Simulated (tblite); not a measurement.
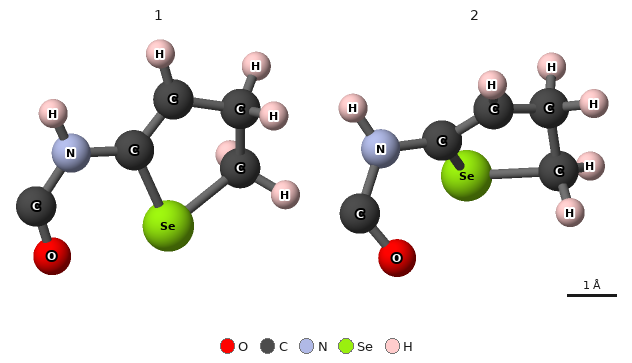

Two geometries of C5H6NOSe (multiplicity 2), drawn at one scale. One is the start of a relaxation, the other its converged end. A ball-and-stick model, seen at a tilt.

All numbers below come from GFN2-xTB geometry optimisation, gas phase in tblite. 

**Which one is relaxed?**

Structure 1 is the relaxed one. The Se atom moves most after the best rigid fit: 1.57 Å. Largest moves by element: Se 1.57 Å, H 1.02 Å, O 0.78 Å, C 0.38 Å, N 0.19 Å. Some distances before and after: O–Se 3.217 → 2.580 Å, C–Se 3.539 → 3.018 Å, C–Se 2.557 → 2.860 Å, C–N 1.432 → 1.328 Å. Bond angles that change, for instance: C–C–Se 93.1° → 107.9°, O–C–N 117.2° → 127.6°, C–C–Se 105.8° → 115.7°. Among other motions, torsion angles change about C–N by about 60°. Over 100 geometry steps the energy falls by 127.0 kJ/mol.

Time and hardware: the GFN2-xTB geometry optimisation behind this (14 atoms in its input) took 0.63 s (wall time) on one thread of Arm Neoverse V2, with a peak memory of 0.18 GiB. The host was shared with other jobs.
